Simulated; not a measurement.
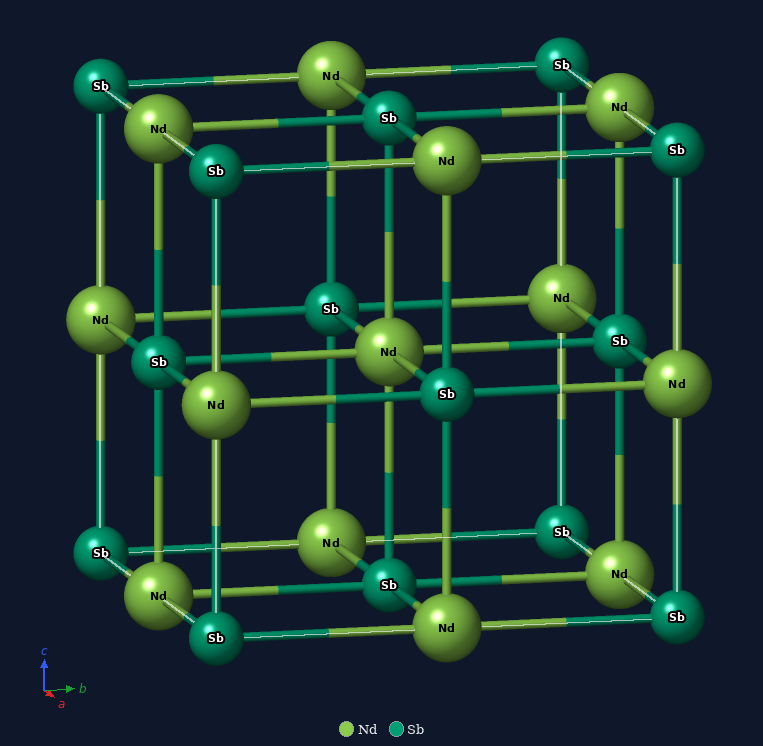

An orthographic ball-and-stick view of the structure, slightly off an axis. Atoms at the boundary of the conventional unit cell (the box) are drawn once for each face, edge or corner they touch.

Cell parameters: a = 6.60 Å, b = 6.60 Å, c = 6.60 Å, α = 90.00°, β = 90.00°, γ = 90.00°.

Treated as bonds: Nd–Sb up to 4.16 Å (cut-off distances).

Q: Read off the composition.

A: NdSb. The cell holds 4 Nd, 4 Sb, counting shared atoms by their share.

Q: To which lattice type does it belong?

A: Face-centred cubic.

Q: What is the Hermann-Mauguin symbol of the space group?

A: Fm-3m (No. 225), with Nd on 4b and Sb on 4a.

Q: Which prototype does it follow?

A: Rock salt (NaCl type).

Q: Describe the environment of the Nd atoms.

A: Six Sb in an octahedral arrangement at about 3.3 Å.

Q: Is the bonded network molecular, chain-like, layered or three-dimensional?

A: The bonds build a three-dimensional framework.

The structure comes from a structure type known for this compound. The cell was then strained or its atoms displaced on purpose. The program was used for an electronic-structure calculation on it.

At this level of theory the cell isn't at rest (stretched, at -4 GPa), so its distances can differ from those at equilibrium, the more so the softer the solid.

Time and hardware: the PBE+U single point behind this (2 atoms in its input) took 12 s on 2 threads of Arm Neoverse V1, with a peak memory of 0.46 GiB. Command: `dft run input.yaml --threads 2 --pin off --max-ram 2662MiB --backend cpu --events-out ev --progress --plain --runs-dir out`. The host was shared, and the program was a development build.
